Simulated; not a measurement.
# Relaxation around As on the N site in BN

As on the N site in BN, a crystal with space group F4̄3m: charge state −1, in a supercell of 128 atoms whose total spin moment was set to 1 μB. The atoms were relaxed with r²SCAN.

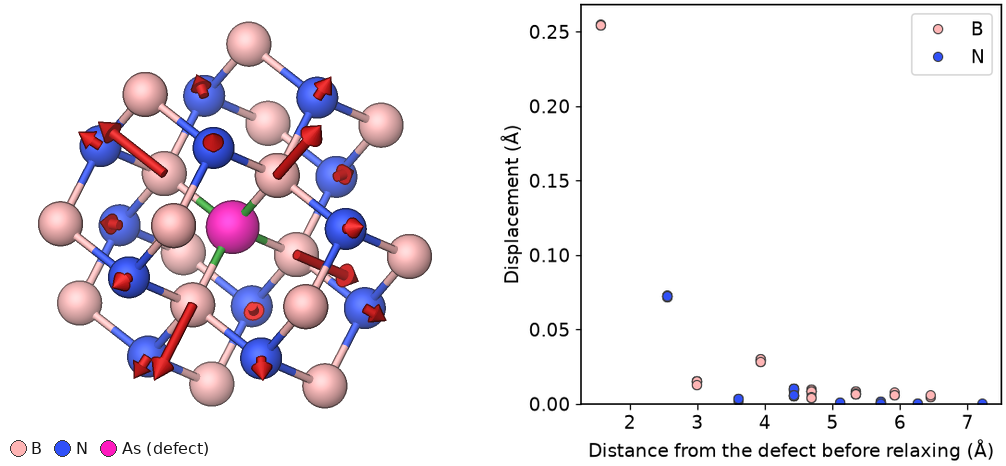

Left: the surroundings of the defect before relaxing, with arrows 6 times as long as the displacements. Right: how far each other atom moves.

The nearest neighbours of the As atom are four B. Their distance from it grows from 1.56 to 1.82 Å on average. The largest displacement of another atom is 0.26 Å; beyond 5.1 Å, half the shortest distance between a defect and its periodic image, no atom moves by more than 0.01 Å.

The run (relaxation of atoms, r2SCAN, spin-polarised, B64AsN63, 128 atoms, charge -1, k-mesh 1×1×1, cutoff 500 eV) took 13 min on 4 threads of Arm Neoverse V1, shared host.
